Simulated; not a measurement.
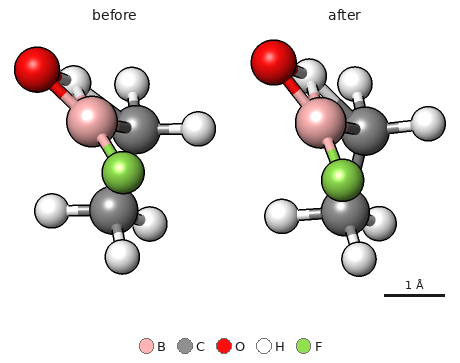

The structure of C₂H₆BFO before (left) and after (right) a constrained relaxation, at one scale.

A ball-and-stick model, seen from a free direction.

The reaction that was planned forms C2–H5 and breaks B1–C2, O4–H5 (atoms numbered from 1 in input order).

All numbers below come from an electronic-structure code, RKS PBE0-D4/def2-SVP. (held fixed: the distance between atoms 2 (C) and 5 (H), the distance between atoms 1 (B) and 2 (C), the distance between atoms 4 (O) and 5 (H), counting from 1; force threshold 0.04 eV/Å; at most 150 steps)

What changed between the two?

After 5 accepted moves (6 points after the start) the energy has fallen by 0.077 eV. Largest force component left free by the constraints: 1.1 eV/Å at the start, 0.031 eV/Å at the end. The line search rejected the trial step at point 3 of the run, counted from 0. The F atom moves most after the best rigid fit: 0.22 Å. By element the largest moves are F 0.22 Å, O 0.16 Å, H 0.15 Å, C 0.04 Å, B 0.03 Å. Among the contacts that change: B–H 1.331 → 1.397 Å, C–H 1.099 → 1.116 Å, B–O 1.279 → 1.292 Å, C–H 1.090 → 1.101 Å. Among the angles between lasting bonds that change: B–C–H 124.9° → 120.0°, C–C–H 110.7° → 113.8°, C–B–O 114.6° → 112.0°. The run took 9.6 s on 4 threads of Arm Neoverse V2, on a shared host.
